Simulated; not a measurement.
# Sc3F: one candidate structure

Aim: relax Sc3F from this start, Cu3Pd type (P4/mmm, No. 123), and see where it ends.

Computed with an electronic-structure code (DFT PBE, scalar-relativistic, plane waves, PAW, unless a step's input says otherwise).

1 further run of the same task is left out (set aside as unsound or not needed).

## 1. The starting structure

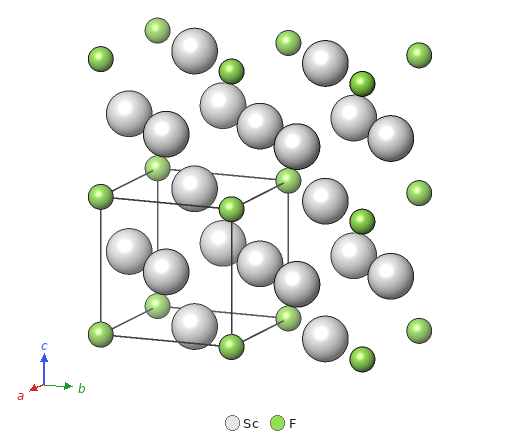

The starting structure, seen slightly off an axis (scandium white, fluorine green). 1×2×2 cells are drawn. Atoms on the faces are drawn again on the opposite ones.

Structure file:

```
Sc F
1.0
     4.04529    0.00000    0.00000
     0.00000    4.04529    0.00000
     0.00000    0.00000    4.00371
Sc F
3 1
Direct
  0.00000 0.50000 0.50000
  0.50000 0.00000 0.50000
  0.50000 0.50000 0.00000
  0.00000 0.00000 0.00000
```

## 2. A first look at the start

Contents of input.yaml:

```yaml
crystal:
  lattice:
    - [4.0452871036, 0.0, 0.0]
    - [0.0, 4.0452871036, 0.0]
    - [0.0, 0.0, 4.0037071983]
  atoms:
    - { symbol: Sc, position: [0.0, 0.5, 0.5] }
    - { symbol: Sc, position: [0.5, 0.0, 0.5] }
    - { symbol: Sc, position: [0.5, 0.5, 0.0] }
    - { symbol: F, position: [0.0, 0.0, 0.0] }
basis:
  ecutwfc: 420
kpoints:
  mp_grid: { grid: [4, 4, 4] }
hamiltonian:
  xc: pbe
scf:
  occupations: { method: gaussian, width: 0.1 }
  lower_state_search: "off"
output:
  forces: true
  stress: true
  eigenvalues: true
```

Launch:

```sh
$ dft run input.yaml --threads 1 --pin off --max-ram 2560MiB --backend cpu --events-out ev --progress --plain --runs-dir out
```

Output (excerpt; [...] marks lines left out):

```text
Warning: RAYON_NUM_THREADS=1 ignored (pool sized by the plan → 1); use --threads N
[...]
Pseudopotentials: kind: paw
Pseudopotential: Sc, paw, valence charge 11, recommended cutoff 420 eV (normal), Sc.paw
Pseudopotential: F, paw, valence charge 7, recommended cutoff 420 eV (normal), F.paw
Functional definition: PBE
[...]
Crystal: 4 atoms, lattice volume = 65.518 Å³
Basis set: ecut = 420 eV, 1301 PW (Γ), exchange–correlation on 60×60×54 points (8 copies of the dense FFT grid, shifted against one another)
Bands: 24, of which v1, the nominal top of the filled ones, is band 20 counted from 1 (19 counted from 0)
Symmetry: 16 space group operations
Space group: P4/mmm (ITA 123), of the structure as read, at distance tolerance 4.0e-5 Å
[...]
SCF converged after 8 iterations
Free energy (F): -7212.503905 eV
[...]
E sigma→0 (E₀):  -7212.490317 eV
Entropy (-TS):   -0.027176 eV (-6.794 meV/atom)
Fermi energy:    12.129703 eV
[...]
--- Forces (eV/Å), atoms counted from 1 ---
  atom   1  Sc     0.00000000     0.00000000     0.00000000
  atom   2  Sc    -0.00000000    -0.00000000    -0.00000000
  atom   3  Sc     0.00000000    -0.00000000    -0.00000000
  atom   4  F      0.00000000    -0.00000000     0.00000000
[...]
--- Stress (GPa, compression-positive) ---
       19.181055       0.000000       0.000000
        0.000000      19.181055       0.000000
        0.000000       0.000000      18.960732
  P = ⅓ Tr σ = 19.1076 GPa (191.076 kbar)
--- Band table (eV; the first three rows and the last of 18) ---
[... band rows left out ...]
[...]
```

Run time: 1 s. Hardware: 1 thread of Intel Xeon 6975P-C (Granite Rapids), shared host; peak memory 0.37 GiB.

The probe gives pressure 19.1 GPa, largest force 0.00 eV/Å, gap on this mesh none (metal). Stress or forces are large, so a loose relaxation on a coarse mesh comes first.

(Part 1 of 3 ends here.)
